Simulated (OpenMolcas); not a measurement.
**quartet CH2N, step by step**

We compute a single-point energy (UHF/STO-3G), then a single-point energy (CASSCF(3,3)/STO-3G), then a single-point energy (CASPT2(3,3)/STO-3G), then a single-point energy (SC-NEVPT2(3,3)/STO-3G), then the energy (MRCI(3,3)/STO-3G) of quartet CH2N. 

The results are computed with OpenMolcas 26.06.

## Step 1: The molecule

CH2N has 4 atoms, charge 0, and is taken as a quartet. SMILES of the parent species: `C=[N]`. The coordinates come from a GFN2-xTB relaxation. That shape belongs to the parent species and isn't relaxed for this state.

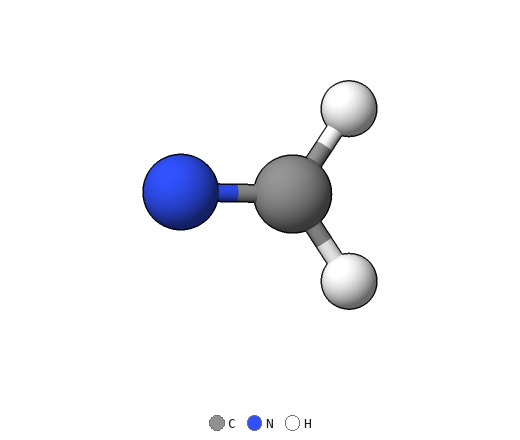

Viewed from a chosen angle; carbon grey, nitrogen blue, hydrogen white.

## Step 2: A single-point energy at UHF/STO-3G (run 1)

step1.input reads:

```
* CH2N Hartree-Fock
&GATEWAY
BasLib
$CurrDir
BasisSet
C.STO-3G....
C1 0.002710 0.001910 -0.000060 angstrom
End of Basis
BasisSet
N.STO-3G....
N2 0.728320 0.589110 0.775720 angstrom
End of Basis
BasisSet
H.STO-3G....
H3 -0.865040 0.458820 -0.492030 angstrom
H4 0.134020 -1.049840 -0.283630 angstrom
End of Basis
&SEWARD
&SCF
UHF
Spin
4
Scramble
0.25
PrOrbitals
1 1
```

The basis set STO-3G is read from a file made from the Basis Set Exchange's data (not shown).

The run is started by

```console
$ export MOLCAS_MEM=1860
$ pymolcas step1.input > step1.log
```

What it wrote:

```text
--- Start Module: gateway ---
[...]
--- Stop Module: gateway /rc=_RC_ALL_IS_WELL_ ---
--- Start Module: seward ---
[...]
      Basis functions           12
--- Stop Module: seward /rc=_RC_ALL_IS_WELL_ ---
--- Start Module: scf ---
[...]
       Convergence after  19 Iterations
[...]
::    Total SCF energy                                -92.0612075423
[...]
      Total spin, S                                     1.5020616193
[...]
      Total electronic charge=   15.000000
      Total            charge=   -0.000000
[...]
      Dipole Moment (debye):
      Origin of the operator (angstrom)=    0.3389    0.2740    0.3598
                   X= -1.0083E+00               Y= -8.1522E-01               Z= -1.0738E+00           Total=  1.6835E+00
      Quadrupole Moment (debye*angstrom):
[...]
--- Stop Module: scf /rc=_RC_ALL_IS_WELL_ ---
[...]
```

Wall time 1.9 s (1 thread of Arm Neoverse V1, shared host); peak memory 0.37 GiB.

## Step 3: The energy at CASSCF(3,3)/STO-3G (run 2)

step2.input reads:

```
>>> EXPORT MOLCAS_PRINT=2
&GATEWAY
BasLib=$CurrDir
BasisSet
C.STO-3G....
C1 0.002710 0.001910 -0.000060 angstrom
End of Basis
BasisSet
N.STO-3G....
N2 0.728320 0.589110 0.775720 angstrom
End of Basis
BasisSet
H.STO-3G....
H3 -0.865040 0.458820 -0.492030 angstrom
H4 0.134020 -1.049840 -0.283630 angstrom
End of Basis
&SEWARD
&RASSCF
FileOrb=$CurrDir/step1.UnaOrb
Spin=4
Nactel=3 0 0
Inactive=6
Ras2=3
OrbListing=Nothing
```

The basis set STO-3G is read from a file made from the Basis Set Exchange's data (not shown).

The run is started by

```console
$ export MOLCAS_MEM=1860
$ pymolcas step2.input > step2.log
```

What it wrote:

```text
--- Start Module: gateway ---
[...]
--- Stop Module: gateway /rc=_RC_ALL_IS_WELL_ ---
--- Start Module: seward ---
[...]
      Basis functions           12
--- Stop Module: seward /rc=_RC_ALL_IS_WELL_ ---
--- Start Module: rasscf ---
[...]
      Number of active orbitals                  3
[...]
      Spin quantum number                      1.5
[...]
      Active orbitals                            3
[...]
      Number of CSFs                             1
[...]
      Number of root(s) required                 1
[...]
      Convergence after  5 iterations
[...]
      printout of CI-coefficients larger than  0.05 for root  1
      energy=     -92.056711
      conf/sym  111     Coeff  Weight
             1  uuu   1.00000 1.00000
      Natural orbitals and occupation numbers for root  1
      sym 1:   1.000000   1.000000   1.000000
      ************************************************************************************************************************
      *                                                    Final results                                                     *
[...]
::    RASSCF root number  1 Total energy:    -92.05671117
[...]
      Total electronic charge=   15.000000
      Total            charge=   -0.000000
[...]
      Dipole Moment (debye):
      Origin of the operator (angstrom)=    0.3389    0.2740    0.3598
                   X= -1.0097E+00               Y= -8.1635E-01               Z= -1.0756E+00           Total=  1.6860E+00
      Quadrupole Moment (debye*angstrom):
[...]
--- Stop Module: rasscf /rc=_RC_ALL_IS_WELL_ ---
[...]
```

Run time: 1.7 s. Hardware: 1 thread of Arm Neoverse V1, shared host; peak memory 0.37 GiB.

## Step 4: The energy at CASPT2(3,3)/STO-3G (run 3)

step3.inp reads:

```
&GATEWAY
 BasLib = $CurrDir
 BasisSet
 C.STO-3G....
 C1 0.002710 0.001910 -0.000060 angstrom
 End of Basis
 BasisSet
 N.STO-3G....
 N2 0.728320 0.589110 0.775720 angstrom
 End of Basis
 BasisSet
 H.STO-3G....
 H3 -0.865040 0.458820 -0.492030 angstrom
 H4 0.134020 -1.049840 -0.283630 angstrom
 End of Basis

&SEWARD

&RASSCF
 FileOrb = $CurrDir/step2.RasOrb
 Spin = 4
 Nactel = 3 0 0
 Inactive = 6
 Ras2 = 3
 OrbListing = Nothing

&CASPT2
 Imaginary = 0.1
 Frozen = 2
```

The basis set STO-3G is read from a file made from the Basis Set Exchange's data (not shown).

The run is started by

```console
$ export MOLCAS_MEM=1860
$ pymolcas step3.inp > step3.log
```

What it wrote:

```text
--- Start Module: gateway ---
[...]
--- Stop Module: gateway /rc=_RC_ALL_IS_WELL_ ---
[...]
      Basis functions           12
[...]
--- Start Module: rasscf ---
[...]
      Number of active orbitals                  3
[...]
      Spin quantum number                      1.5
[...]
      Active orbitals                            3
[...]
      Number of CSFs                             1
[...]
      Number of root(s) required                 1
[...]
      Convergence after  4 iterations
[...]
      printout of CI-coefficients larger than  0.05 for root  1
      energy=     -92.056711
      conf/sym  111     Coeff  Weight
             1  uuu   1.00000 1.00000
      Natural orbitals and occupation numbers for root  1
      sym 1:   1.000000   1.000000   1.000000
      ************************************************************************************************************************
      *                                                    Final results                                                     *
[...]
::    RASSCF root number  1 Total energy:    -92.05671117
[...]
      Total electronic charge=   15.000000
      Total            charge=   -0.000000
[...]
      Dipole Moment (debye):
      Origin of the operator (angstrom)=    0.3389    0.2740    0.3598
                   X= -1.0096E+00               Y= -8.1635E-01               Z= -1.0756E+00           Total=  1.6860E+00
      Quadrupole Moment (debye*angstrom):
[...]
--- Stop Module: rasscf /rc=_RC_ALL_IS_WELL_ ---
--- Start Module: caspt2 ---
[...]
 ###    WARNING: User changed nr of frozen orbitals.                         ###
 ###############################################################################
[...]
      E2 (Variational):          -0.0464789228
      Total energy:             -92.1031900969
[...]
      Reference weight:           0.98211
[...]
::    CASPT2 Root  1     Total energy:    -92.10319010
[...]
--- Stop Module: caspt2 /rc=_RC_ALL_IS_WELL_ ---
[...]
```

It took 1.8 s on 1 thread of Arm Neoverse V1, shared host; peak memory 0.37 GiB.

## Step 5: A single-point energy at SC-NEVPT2(3,3)/STO-3G (run 4)

step4.inp reads:

```
* CH2N NEVPT2
>>> EXPORT MOLCAS_PRINT=2

&GATEWAY
  BasLib=$CurrDir
  BasisSet
  C.STO-3G....
  C1 0.002710 0.001910 -0.000060 angstrom
  End of Basis
  BasisSet
  N.STO-3G....
  N2 0.728320 0.589110 0.775720 angstrom
  End of Basis
  BasisSet
  H.STO-3G....
  H3 -0.865040 0.458820 -0.492030 angstrom
  H4 0.134020 -1.049840 -0.283630 angstrom
  End of Basis

&SEWARD

&RASSCF
  FileOrb=$CurrDir/step2.RasOrb
  Spin=4
  Nactel=3 0 0
  Inactive=6
  Ras2=3
  OrbListing=Nothing

&CASPT2
  SC-NEVPT2
  Frozen=2
```

The basis set STO-3G is read from a file made from the Basis Set Exchange's data (not shown).

The run is started by

```console
$ export MOLCAS_MEM=1860
$ pymolcas step4.inp > step4.log
```

What it wrote:

```text
--- Start Module: gateway ---

                                              &GATEWAY

                       available to each process: 1.9 GB of memory, 1 thread

 Basis Set     1 Label: C.STO-3G....
 Basis set is read from library:.
 basistype.tbl is not found

 Basis Set     2 Label: N.STO-3G....
 Basis set is read from library:.
 basistype.tbl is not found

 Basis Set     3 Label: H.STO-3G....
 Basis set is read from library:.
 basistype.tbl is not found

++    Symmetry information:
      ---------------------

                    Character Table for C1

                             E
                    a        1  x, y, xy, Rz, z, xz, Ry, yz, Rx, I
--

++    Basis set information:
      ----------------------

      Basis set label: C.STO-3G.........

[... 195 lines left out ...]
                                         RASSCF iterations: Energy and convergence statistics
[... 19 lines left out ...]
      printout of CI-coefficients larger than  0.05 for root  1
[... 4 lines left out ...]
      Natural orbitals and occupation numbers for root  1
[... 10 lines left out ...]
      RASSCF energy for state  1                    -92.05671117
[... 13 lines left out ...]
      Von Neumann Entropy (Root   1) =  1.50000
[... 57 lines left out ...]
      Spin density orbitals for root   1 are written to the SPDORB.1 file
[... 74 lines left out ...]
 Compute H0 matrices for state    1
[... 4 lines left out ...]
********************************************************************************
  NEVPT2 EQUATION SOLUTION
--------------------------------------------------------------------------------
 ###############################################################################
 ###    Location: AixRd                                                      ###
 ###    File: LUCIEX                                                         ###
 ###    Premature abort while reading buffer from disk                       ###
 ###    End of file reached                                                  ###
 ###############################################################################

--- Stop Module: caspt2 /rc=-6 ---

.########################.
.# Non-zero return code #.
.########################.

    Timing: Wall=1.54 User=1.10 System=0.41
```

Run time: 1.8 s. Hardware: 1 thread of Arm Neoverse V1, shared host; peak memory 0.37 GiB.

The program stopped with an error.

## Step 6: The energy at MRCI(3,3)/STO-3G (run 5)

step5.inp reads:

```
&GATEWAY
  BasLib=$CurrDir
  BasisSet
  C.STO-3G....
  C1 0.002710 0.001910 -0.000060 angstrom
  End of Basis
  BasisSet
  N.STO-3G....
  N2 0.728320 0.589110 0.775720 angstrom
  End of Basis
  BasisSet
  H.STO-3G....
  H3 -0.865040 0.458820 -0.492030 angstrom
  H4 0.134020 -1.049840 -0.283630 angstrom
  End of Basis

&SEWARD

&RASSCF
  FileOrb=$CurrDir/step2.RasOrb
  Spin=4
  Nactel=3 0 0
  Inactive=6
  Ras2=3
  OrbListing=Nothing

&MOTRA
  LumOrb
  Frozen=2

&GUGA
  Electrons=11
  Spin=4
  Inactive=4
  Active=3
  CIAll=1

&MRCI
  SDCI
```

The basis set STO-3G is read from a file made from the Basis Set Exchange's data (not shown).

The run is started by

```console
$ export MOLCAS_MEM=1860
$ pymolcas step5.inp > step5.log
```

What it wrote:

```text
--- Start Module: gateway ---
[...]
--- Stop Module: gateway /rc=_RC_ALL_IS_WELL_ ---
[...]
      Basis functions           12
[...]
      Number of active orbitals                  3
[...]
      Spin quantum number                      1.5
[...]
      Active orbitals                            3
[...]
      Number of CSFs                             1
[...]
      Number of root(s) required                 1
[...]
      Convergence after  4 iterations
[...]
      printout of CI-coefficients larger than  0.05 for root  1
      energy=     -92.056711
      conf/sym  111     Coeff  Weight
             1  uuu   1.00000 1.00000
      Natural orbitals and occupation numbers for root  1
      sym 1:   1.000000   1.000000   1.000000
      ************************************************************************************************************************
      *                                                    Final results                                                     *
[...]
::    RASSCF root number  1 Total energy:    -92.05671117
[...]
      Dipole Moment (debye):
      Origin of the operator (angstrom)=    0.3389    0.2740    0.3598
                   X= -1.0096E+00               Y= -8.1635E-01               Z= -1.0756E+00           Total=  1.6860E+00
      Quadrupole Moment (debye*angstrom):
[...]
      *** WARNING: Default frozen orbitals is overwritten by user input.
      *** Default values:   2
[...]
--- Start Module: guga ---
[...]
--- Stop Module: guga /rc=_RC_ALL_IS_WELL_ ---
--- Start Module: mrci ---
[...]
       (But an ACPF correction will be computed)
       USE THE DEFAULT ACPF G-VALUE GFAC=  0.18181818181818182
[...]
                      CI ENERGY:   -92.12308530
[...]
                ACPF CORRECTION:    -0.00226022
[...]
      Total electronic charge=   15.000000
      Total            charge=    0.000000
[...]
     ACPF CORRECTION:     -0.00226022
[...]
  CI State   1     Total energy:    -92.12308530     QDav:     -0.00278355     QACPF:     -0.00226022
[...]
--- Stop Module: mrci /rc=_RC_ALL_IS_WELL_ ---
[...]
```

Wall time 1.9 s (1 thread of Arm Neoverse V1, shared host); peak memory 0.37 GiB.

## Step 7: What came out

| quantity | value |
| --- | --- |
| run 1, UHF/STO-3G: total energy | -92.06121 Eh |
| run 1, UHF/STO-3G: dipole moment | 1.68 D |
| run 1, UHF/STO-3G: HOMO energy (highest over α and β) | -6.64 eV |
| run 1, UHF/STO-3G: LUMO energy (lowest over α and β) | 3.68 eV |
| run 1, UHF/STO-3G: ⟨S²⟩ | 3.758 |
| run 2, CASSCF(3,3)/STO-3G: total energy | -92.05671 Eh |
| run 2, CASSCF(3,3)/STO-3G: dipole moment (CASSCF density) | 1.69 D |
| run 3, CASPT2(3,3)/STO-3G: total energy | -92.10319 Eh |
| run 3, CASPT2(3,3)/STO-3G: dipole moment (CASSCF density) | 1.69 D |
| run 5, MRCI(3,3)/STO-3G: total energy | -92.12309 Eh |
| run 5, MRCI(3,3)/STO-3G: dipole moment (CASSCF density) | 1.69 D |
| run 4, SC-NEVPT2(3,3)/STO-3G | no result (crashed) |

**Reading.** Mulliken charges (run 2, CASSCF(3,3)/STO-3G) run from -0.12 on N2 to +0.09 on H3; they depend strongly on the basis. Mulliken charges (run 3, CASPT2(3,3)/STO-3G) of the CASSCF density run from -0.12 on N2 to +0.09 on H3; they depend strongly on the basis. 1 of the 5 runs did not end normally.
